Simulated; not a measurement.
System: MoWSe₂S₂ (slab), 6 atoms in the cell, bilayer, stacking AA' type.

```cif
data_structure
_symmetry_space_group_name_H-M 'P 1'
_symmetry_Int_Tables_number 1
_cell_length_a 3.2318
_cell_length_b 3.2318
_cell_length_c 44.1503
_cell_angle_alpha 90.000
_cell_angle_beta 90.000
_cell_angle_gamma 120.000
_cell_volume 399.34
loop_
_atom_site_label
_atom_site_type_symbol
_atom_site_fract_x
_atom_site_fract_y
_atom_site_fract_z
_atom_site_occupancy
Mo1 Mo 0.33333 0.66667 0.24442 1
Se1 Se 0.66667 0.33333 0.28254 1
Se2 Se 0.66667 0.33333 0.20633 1
W1 W 0.66667 0.33333 0.38978 1
S1 S 0.33333 0.66667 0.42469 1
S2 S 0.33333 0.66667 0.35483 1
```

Computed with an electronic-structure code: DFT, LDA, plane waves, PAW, no spin polarisation, 12×12×1 k mesh, 420 eV cutoff.

What does the calculation give for the electronic structure?

There is a gap; over the k points computed it is 1.01 eV. The upper group of valence states starts about 6.9 eV under the valence-band top, with a gap beneath it; it holds about 28 electrons a cell.

The atoms aren't at rest in this cell (largest force 0.4 eV/Å), so the relaxed material can differ. Spin-orbit coupling is left out, which matters for W.

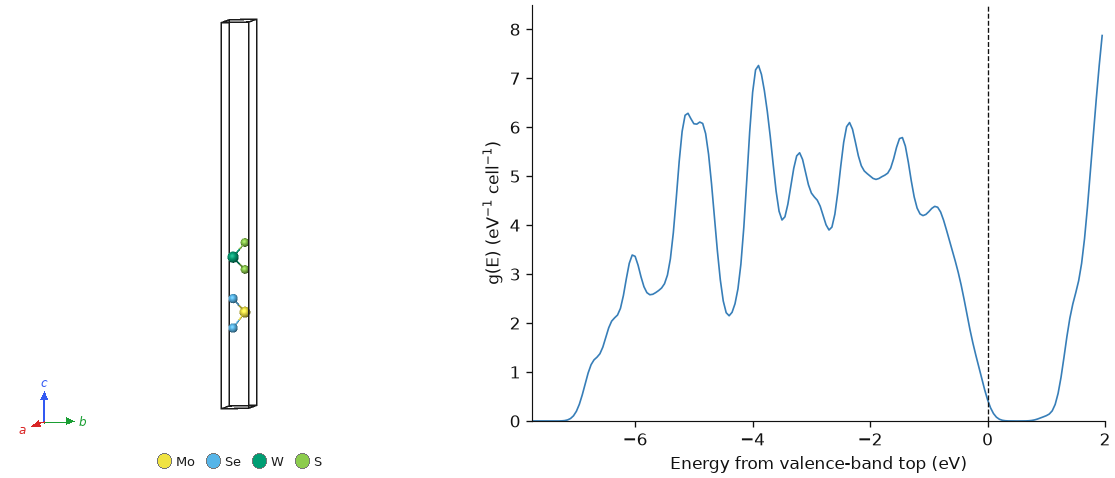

Density of states, beside the structure. Energies are counted from the top of the valence band. The curve is built from the levels of the k mesh with Gaussians 0.3 eV wide, which also blur the band edges.

Cost: the LDA single point behind this (6 atoms in its input) took 15 s (wall time) on 4 threads of Arm Neoverse V1, with a peak memory of 0.81 GiB. Command: `dft run input.yaml --threads 4 --pin off --max-ram 5529MiB --backend cpu --events-out ev --progress --plain --runs-dir out`. The host was shared with other jobs. The program was a development build.
